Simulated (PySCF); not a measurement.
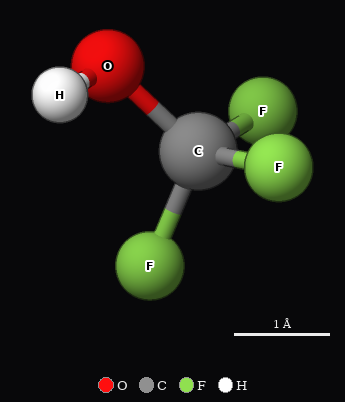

Figure 1. The structure as given in the input (ball-and-stick view, seen at a tilt). Bond lengths as drawn: C–F 1.32 to 1.34 Å, C–O 1.34 Å and H–O 0.97 Å.

## NMR shielding calculation of CHF$_{3}$O

CHF$_{3}$O, computed with GIAO WP04/pcSseg-2 NMR shielding, non-relativistic, gas phase (PySCF 2.14.0).

The geometry comes from this level: PBE0-D3(BJ)/def2-SVP. Figures and captions count atoms from 1; the log counts them from 0 in places.

## The input
```
{"job": {"xc": "WP04", "basis": "pcSseg-2", "kind": "nmr", "pop": true}, "charge": 0, "multiplicity": 1}
O      0.908835     0.596679     0.046563
C     -0.296282     0.024192    -0.046772
F     -1.191679     0.963011    -0.279526
F     -0.352187    -0.874240    -1.035519
F     -0.635430    -0.622501     1.073744
H      1.569866    -0.085150     0.219936
```

The first line tells a small driver script what to run in PySCF; the rest is the geometry in Å.

Run on 1 CPU thread, shared host.

Command:
```bash
OMP_NUM_THREADS=1 python <driver script> task.json out
```

## What the program printed
```
coarse grid: 6056 points
cycle   1  E = -420.6232620478  dE =  1.042e+00  |g| = 1.557e+00  |ddm| = 1.629e+00
cycle   2  E = -420.0965251027  dE =  5.267e-01  |g| = 2.448e+00  |ddm| = 1.454e+00
cycle   3  E = -420.9643313434  dE = -8.678e-01  |g| = 1.253e-01  |ddm| = 9.761e-01
cycle   4  E = -420.9667400153  dE = -2.409e-03  |g| = 5.726e-02  |ddm| = 9.302e-02
cycle   5  E = -420.9672652070  dE = -5.252e-04  |g| = 1.583e-02  |ddm| = 2.880e-02
cycle   6  E = -420.9672982768  dE = -3.307e-05  |g| = 3.963e-03  |ddm| = 6.725e-03
cycle   7  E = -420.9673003692  dE = -2.092e-06  |g| = 3.689e-04  |ddm| = 1.410e-03
final grid: 62600 points
cycle   8  E = -420.9517958080  dE = -1.137e-04  |g| = 5.538e-03  |ddm| = 2.702e-02
cycle   9  E = -420.9517896675  dE =  6.140e-06  |g| = 8.596e-03  |ddm| = 4.876e-03
cycle  10  E = -420.9518000618  dE = -1.039e-05  |g| = 3.870e-04  |ddm| = 3.025e-03
cycle  11  E = -420.9518000667  dE = -4.884e-09  |g| = 3.264e-04  |ddm| = 2.747e-04
cycle  12  E = -420.9518000833  dE = -1.658e-08  |g| = 5.015e-05  |ddm| = 1.431e-04
cycle  13  E = -420.9518000836  dE = -3.469e-10  |g| = 3.575e-06  |ddm| = 1.843e-05
```

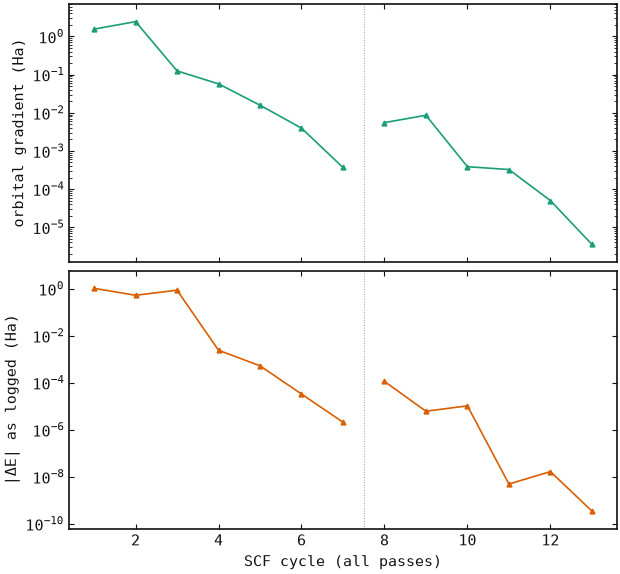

Figure 2. Convergence of the self-consistent field: orbital gradient and size of the energy change against the SCF cycle. The dotted line marks the change from a coarse to the final integration grid. The first 7 cycles use a coarse grid, the final grid takes over at cycle 8, and the field converges after 13 cycles in all.

```
converged SCF energy = -420.9518000836

GIAO shielding tensors (ppm)
atom      isotropic    diamagn.    paramagn.     s11        s22        s33       span
  0 O      202.666     385.904    -183.238    161.300    175.570    271.127    109.827
  1 C       35.521     238.055    -202.535     27.255     36.356     42.951     15.697
  2 F      252.541     470.402    -217.861    183.004    215.635    358.983    175.980
  3 F      234.323     472.701    -238.378    156.383    185.829    360.755    204.372
  4 F      234.243     472.730    -238.486    156.229    185.560    360.941    204.712
  5 H       28.026      29.979      -1.953     21.597     24.205     38.278     16.681
```

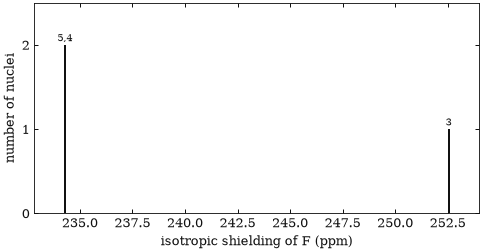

Figure 3. Isotropic shieldings of the fluorine nuclei in this fixed geometry, labelled by atom number; shielding grows to the right, so chemical shift grows to the left. The least shielded is F5 (234.2 ppm), the most shielded F3 (252.5 ppm).

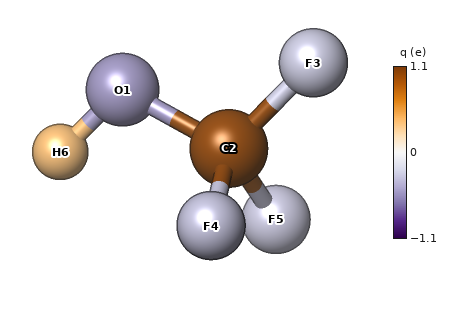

Figure 4. IAO charges, as the colour of each atom (ball-and-stick view, seen at a tilt; atoms are numbered from 1 in the order of the input). By element: O −0.53, C +1.02, F −0.31 to −0.28 and H +0.41 e.

## Results in brief

| quantity | value |
| --- | --- |
| outcome | converged |
| total energy | −420.951800 hartree |
| HOMO | −11.81 eV |
| LUMO | −1.32 eV |
| dipole moment | 2.04 D |
| isotropic shielding, O | 202.7 ppm |
| isotropic shielding, C | 35.5 ppm |
| isotropic shielding, F | 234.2 to 252.5 ppm |
| isotropic shielding, H | 28.0 ppm |
| wall time | 13 s |
| peak memory | 0.88 GiB |

Hardware: one thread of Intel Xeon at 2.6 GHz. The machine was shared with other jobs.
